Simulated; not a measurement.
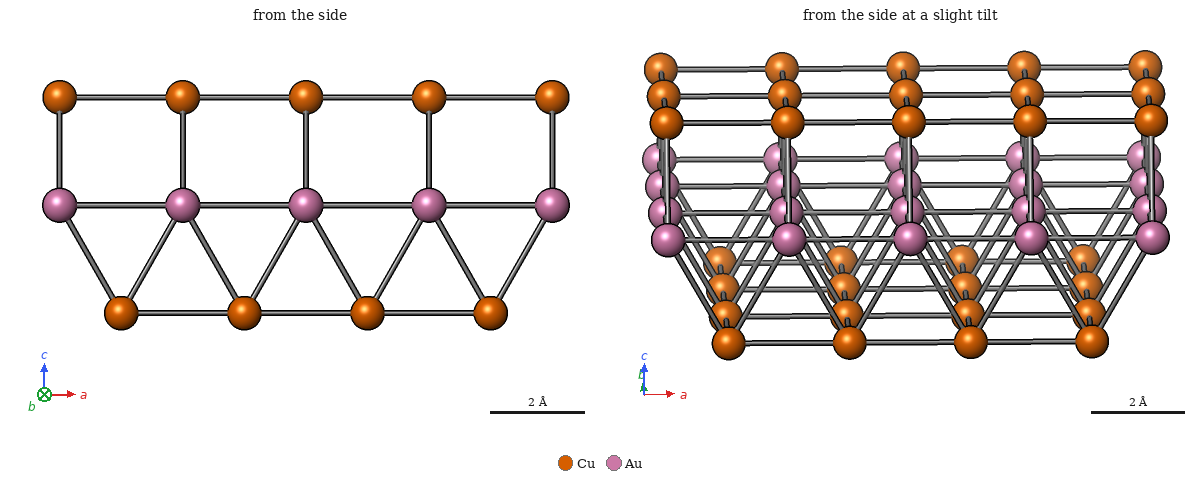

A ball-and-stick picture of a periodic slab, seen from the side and from the side at a slight tilt. The surface normal points up in side views; the vacuum is left out. 4×3 cells are drawn in the plane, with atoms at the edges repeated.

The cell holds 2 Cu, 1 Au.

Question: Name the terminations.

Answer: The top face ends in Cu, the bottom face in Cu. The two faces are alike.

Question: Give the thickness from the bottom atom to the top atom.

Answer: About 4.6 Å from the lowest to the highest atom.

Question: What is the stacking of atomic planes, top to bottom?

Answer: Three planes: Cu / Au / Cu.

Question: Describe the bonded network.

Answer: Around each Cu lie four Cu and two Au (about 2.6 Å to Cu, 2.7 Å to Au). The Au atoms are each bonded to four Cu and four Au (about 2.7 Å to Cu, 2.6 Å to Au). The contacts within bonding distance build Cu2Au layers parallel to the surface.

The structure comes from a structure type filled with these elements by a generator (whether the compound takes this form wasn't checked). The structure drawn was relaxed with the program, DFT PBE, scalar-relativistic, plane waves, PAW.

Cost: the PBE cell relaxation behind this (3 atoms in its input) took 9.6 min of wall time on one thread of Arm Neoverse N1, with a peak memory of 0.66 GiB. Launch command: `dft run input.yaml --threads 1 --pin off --max-ram 2560MiB --backend cpu --events-out ev --progress --plain --runs-dir out`. The host was shared, so the time is rough. The program was a development build.
